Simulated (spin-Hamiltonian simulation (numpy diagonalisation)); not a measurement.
# Magnetic moment of tetrahedral Co²⁺ against temperature and field

Computed from a spin Hamiltonian for tetrahedral Co²⁺ in a powder, as isolated centres without exchange between them. Spin S = 3/2; g = 2.2231, 2.2331 and 2.2640 along x, y and z; D = 19100 MHz; E = 4730 MHz. χ is taken as moment over field at 0.1 T.

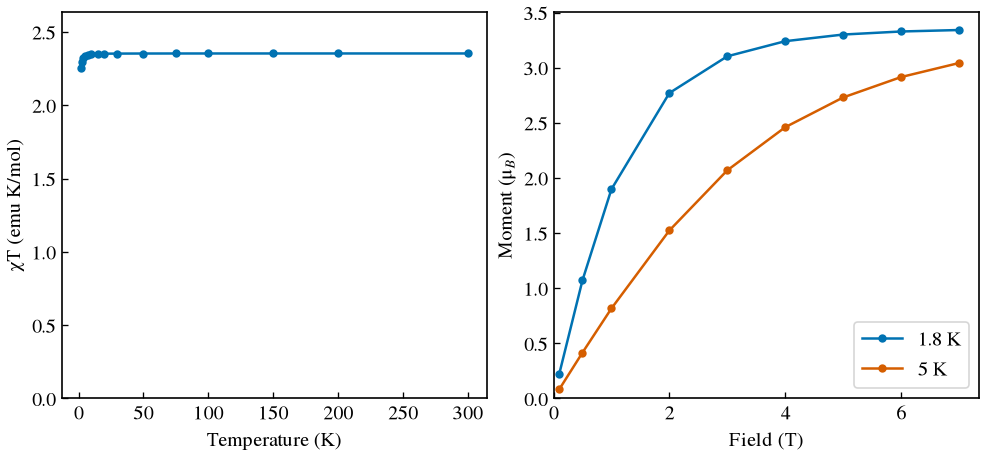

At 300 K χT is 2.353 emu K/mol, an effective moment of 4.34 μ_B. Free spins with S = 3/2 and these g values give the same: N_A μ_B² g² S(S + 1)/3k_B = 2.353. On cooling to 1.8 K it falls by 4.2 %. Saturation in the field of 0.1 T would account for 0.2 %; the rest comes from the zero-field splitting, which leaves mainly its lowest levels filled. At 1.8 K and 7 T the moment is 3.34 μ_B, close to the saturation value g S = 3.36 μ_B.
